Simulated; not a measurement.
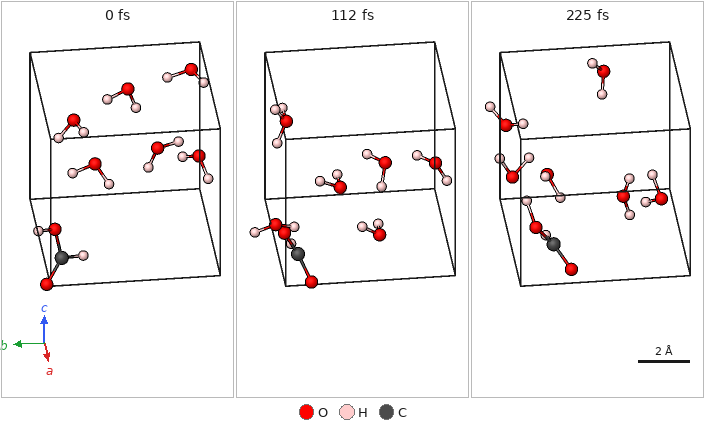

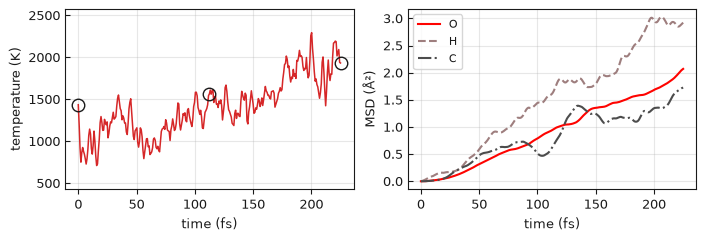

First-principles dynamics of a periodic cell with 6 H2O + 1 HCOOH at 0.81 g/cm³, 225 fs long. Frames and the history of the run. A ball-and-stick model of the simulation cell, seen from a free direction. Atoms that leave the cell re-enter on the other side.

All numbers below come from DFT PBEsol, scalar-relativistic, plane waves, PAW. Run with plane-wave cutoff 420 eV; k-point mesh 1 × 1 × 1; Fermi-Dirac smearing 0.02 eV; low-accuracy preset; Langevin thermostat (NVT); set temperature 1500 K; time step 0.75 fs; friction 0.02 per fs.

What happens in this trajectory?

Over the second half the temperature averages 1649 K (spread ±253 K). The potential energy in the second half lies on average 180 meV per atom above the first frame. In the second half of the run the atoms are, in the root-mean-square, this far from where they began (common drift taken out): H 1.51 Å, O 1.20 Å, C 1.11 Å. The molecules turn and drift from their places. Bond changes: 4 H–O contacts open and close in turn; 4 H–O bonds break between 50 fs and 217 fs; 3 H–O bonds form between 58 fs and 190 fs.

Limits of the set-up: the program's low-accuracy preset was used; the periodic images lie only 6.8 Å apart, so the values are limited by the cell's size.

Cost: 8.4 min on 1 thread of Arm Neoverse V1 (shared host), peak memory 0.35 GiB.
